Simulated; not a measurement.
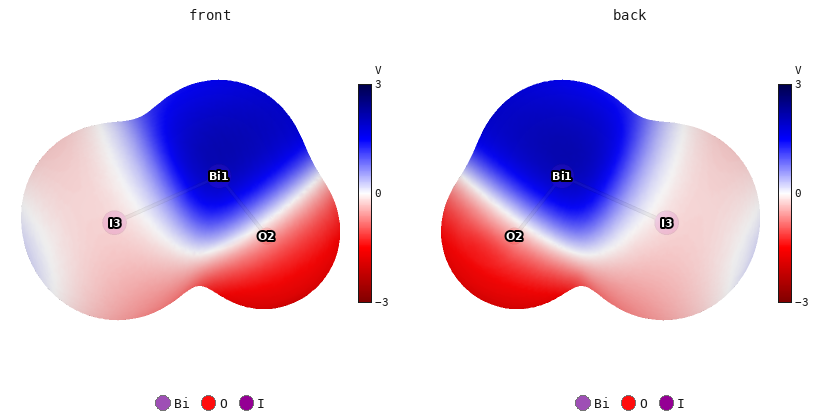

Figure 1: BiIO. The molecular electrostatic potential painted on the density surface at 0.001 e/bohr³, seen from the front and from behind; the colour scale runs from red (negative) to blue (positive).

Geometry: B3LYP-D4/def2-TZVP; core potentials replace the inner electrons of Bi and I.

These are results of RKS PBE0-D4/def2-TZVP, not measurements.

### Where is the surface potential most negative and most positive?

The most negative region (about −1.8 V, or −42 kcal/mol for a unit charge) lies over O2, the most positive (about +2.1 V, or +48 kcal/mol for a unit charge) over Bi1. I3 shows a σ-hole: about +0.2 V at the tip opposite its bond, against about −0.3 V, or −7 kcal/mol for a unit charge on its flanks. O2 is a likely acceptor of a hydrogen bond.

Cost: the PBE0-D4/def2-TZVP single point behind this (3 atoms in its input) took 0.85 s on 4 threads of AMD EPYC 9B14. The host was shared, and the program was a development build.
